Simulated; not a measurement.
**C₂H₅AlS₂: one change and its effect**

System: C₂H₅AlS₂.
Method of run A: RKS PBE0-D4/def2-TZVPP.

The geometry comes from this level: PBE0-D4/def2-TZVP. Text and figures count atoms from 1; the logs count them from 0 in places.

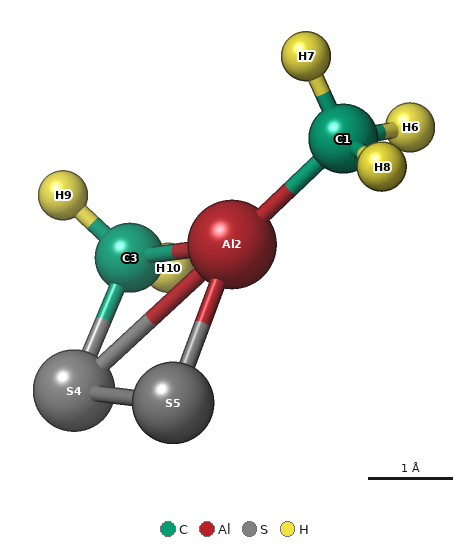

**Figure 1.** The structure (ball-and-stick view, seen at a tilt; atoms are numbered from 1 in the order of the input). Sticks mark near contacts.

Input, run A:
```yaml
crystal:
  periodic: [false, false, false]
  atoms:
    - {symbol: C, position_ang: [-1.808903, -0.697481, -0.052993]}
    - {symbol: Al, position_ang: [-0.114972, 0.219377, -0.270858]}
    - {symbol: C, position_ang: [1.672037, 0.141473, 0.528517]}
    - {symbol: S, position_ang: [2.300602, 1.476009, -0.529913]}
    - {symbol: S, position_ang: [0.503749, 1.825833, -1.601107]}
    - {symbol: H, position_ang: [-1.701445, -1.771043, -0.235796]}
    - {symbol: H, position_ang: [-2.191058, -0.580746, 0.965765]}
    - {symbol: H, position_ang: [-2.563903, -0.311815, -0.742583]}
    - {symbol: H, position_ang: [1.746802, 0.423699, 1.581062]}
    - {symbol: H, position_ang: [2.240091, -0.776306, 0.360908]}
basis:
  gaussian: {orbitals: def2-TZVPP}
hamiltonian: {xc: pbe0, dispersion: d4}
output: {orbitals: {seedname: orbitals}}
```

Hardware: 4 CPU threads, shared host.

Output (run A):
```
Functional definition: PBE0
  parameter a = 0.25
  parameter kappa = 0.804
  parameter beta = 0.06672455060314922
  exchange = (1 - a)*pbe_x(kappa = kappa, mu = beta*pi^2/3) + a*exact_x
  correlation = pbe_c(beta = beta)
1585 factors; their error is unknown
mean field evaluation 1: about -30402.6727 eV, gradient 6.8e1 eV
mean field evaluation 2: about -30396.9082 eV, gradient 7.7e1 eV
mean field evaluation 4: about -30412.9750 eV, gradient 5.3e0 eV
mean field evaluation 8: about -30413.0703 eV, gradient 3.4e-1 eV
mean field evaluation 16: about -30413.0705 eV, gradient 2.0e-5 eV
mean field -30413.07047845 eV, -1117.6597253634 hartree, gradient 2.0e-5 eV, S^2 0.000000; 0 other end points of the search recorded, 0 dependent functions left out
reference -30413.07051097 eV, -1117.6597265587 hartree; 31, 31 occupied and 227, 227 virtual orbitals, 1585 factors
Total energy: -30413.30166407 eV, -1117.6682212781 hartree
```

For run B the input was changed thus:
```diff
-  gaussian: {orbitals: def2-TZVPP}
+  gaussian: {orbitals: "def2-QZVPP.json"}
```

What does this change do to the results?

The total energy of run B is 22.6 kcal/mol lower, which measures the change of settings and not a stability. The LUMO goes from −1.02 to −1.10 eV. The basis functions go from 258 to 474.

Output (run B):
```
Functional definition: PBE0
  parameter a = 0.25
  parameter kappa = 0.804
  parameter beta = 0.06672455060314922
  exchange = (1 - a)*pbe_x(kappa = kappa, mu = beta*pi^2/3) + a*exact_x
  correlation = pbe_c(beta = beta)
1809 factors; their error is unknown
mean field evaluation 1: about -30402.2034 eV, gradient 7.2e1 eV
mean field evaluation 2: about -30394.7859 eV, gradient 8.4e1 eV
mean field evaluation 4: about -30413.9230 eV, gradient 6.3e0 eV
mean field evaluation 8: about -30414.0215 eV, gradient 1.4e-1 eV
mean field evaluation 16: about -30414.0490 eV, gradient 1.1e-4 eV
mean field -30414.04901482 eV, -1117.6956859118 hartree, gradient 3.6e-5 eV, S^2 0.000000; 0 other end points of the search recorded, 0 dependent functions left out
reference -30414.04905539 eV, -1117.6956874026 hartree; 31, 31 occupied and 443, 443 virtual orbitals, 1809 factors
Total energy: -30414.28020848 eV, -1117.7041821220 hartree
```

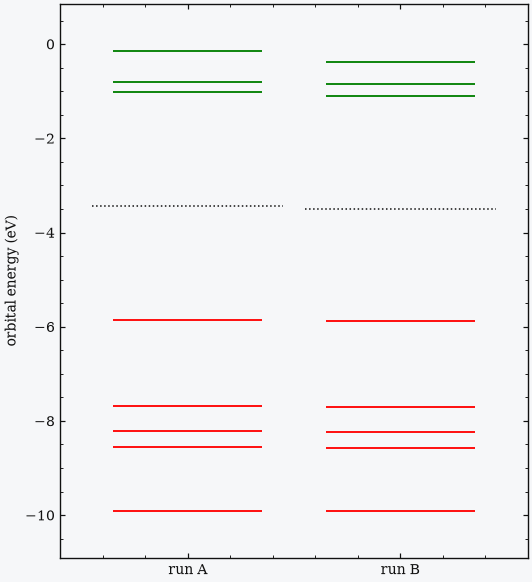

**Figure 2.** The five highest filled and three lowest empty orbital energies of the two runs; the dotted lines part filled from empty levels. The HOMO–LUMO gap is 4.83 eV in run A and 4.78 eV in run B.

The two runs side by side:

| quantity | run A | run B |
| --- | --- | --- |
| outcome | converged | converged |
| total energy (hartree) | −1117.668221 | −1117.704182 |
| HOMO (eV) | −5.85 | −5.88 |
| LUMO (eV) | −1.02 | −1.10 |
| basis functions | 258 | 474 |
| wall time (shared host) | 3.8 s | 11 s |
